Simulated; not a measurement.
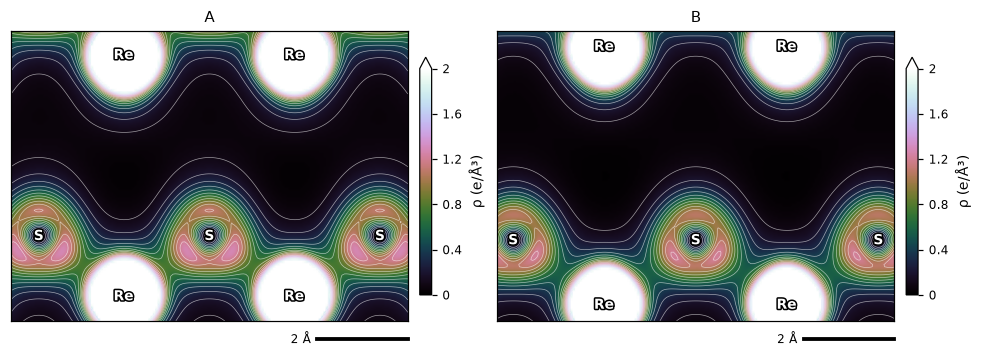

ReS. The valence charge density (pseudo) of two cells that differ in size, on the (011̄) plane of each (indices in the axes of the calculation cell), at one length scale and on one colour scale: B has 23.3 Å³ an atom and A 19.0.

Space group F-43m; started from the zinc blende prototype, which need not be the ambient phase; computed without spin polarisation.

Theory: DFT PBE, scalar-relativistic, plane waves, PAW.

The density is the valence pseudo-density of a PAW calculation; it isn't the true density close to the nuclei.

The larger cell:

```
Re S
1.0
     0.00000    2.85772    2.85772
     2.85772    0.00000    2.85772
     2.85772    2.85772    0.00000
Re S
1 1
Direct
  0.00000 0.00000 0.00000
  0.25000 0.25000 0.25000
```

The smaller cell: a = 3.776 Å, b = 3.776 Å, c = 3.776 Å, α = 60.00°, β = 60.00°, γ = 60.00°.

What does the compression do to the bonding and the properties?

From the larger cell to the smaller, the shortest Re–S contact goes from 2.47 to 2.31 Å, and the density at its midpoint from 0.56 to 0.76 e/Å³; the pressure goes from −25 to −9 GPa.

Run times: of two timed runs behind this (PBE single point; inputs of 2 atoms), the shorter needed 2.5 s of wall time and the longer 2.8 s, on one thread of AMD EPYC 9R45 (Zen 5). The hosts were shared with other jobs. The program was a development build.
